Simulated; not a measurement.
Consider ZrSi2Sb4.

```
Zr Si Sb
1.0
     7.46666    0.00000    0.00000
     0.00000    7.46666    0.00000
     0.00000    0.00000    6.40831
Zr Si Sb
2 4 8
Direct
  0.00000 0.00000 0.00000
  0.50000 0.50000 0.50000
  0.50000 0.00000 0.00000
  0.00000 0.50000 0.50000
  0.00000 0.50000 0.00000
  0.50000 0.00000 0.50000
  0.19527 0.30473 0.75000
  0.69527 0.80473 0.25000
  0.80473 0.30473 0.25000
  0.30473 0.80473 0.75000
  0.19527 0.69527 0.25000
  0.69527 0.19527 0.75000
  0.30473 0.19527 0.25000
  0.80473 0.69527 0.75000
```

Space group I422; a cell that goes back to a database of computed crystals (as listed there, or changed since), not necessarily the ambient phase; started from the SrAl2Te4-97 prototype, which need not be the ambient phase.

Theory: DFT, r2SCAN+rVV10, plane waves, PAW.

### Predict the valence pseudo-density and electron localisation function between the atoms.

Si–Sb (2.61 Å): the density is about 0.46 e/Å³ at the midpoint; the ELF peaks at about 0.90 in the valence shell of Si, 0.9 Å from its nucleus, and is about 0.75 at the midpoint.

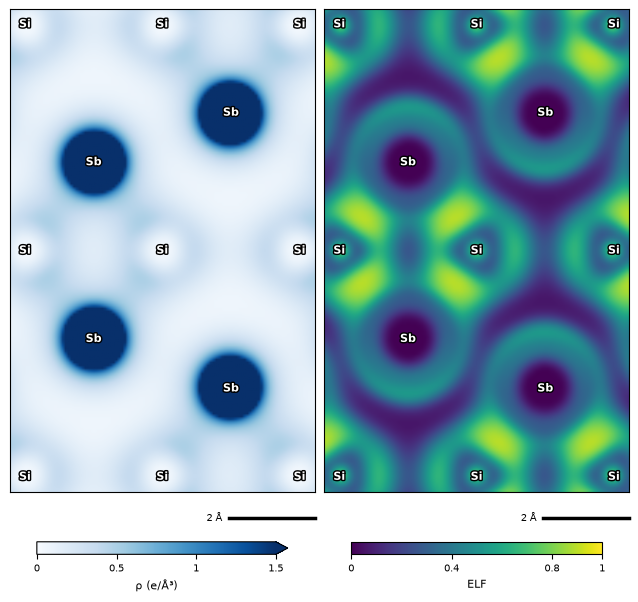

Computed valence pseudo-density and electron localisation function on the (11̄0) plane of the conventional cell, in this order. 

Core electrons are frozen (PAW), and the valence fields are smoothed inside the atomic spheres.

Timing: the r2SCAN+rVV10 single point behind this (7 atoms in its input) needed 23 s of wall time on 4 threads of Arm Neoverse V1, with a peak memory of 1.2 GiB. Command: `dft run input.yaml --threads 4 --pin off --max-ram 4608MiB --backend cpu --events-out ev --progress --plain --runs-dir out`. The host was shared with other jobs. The program was a development build.
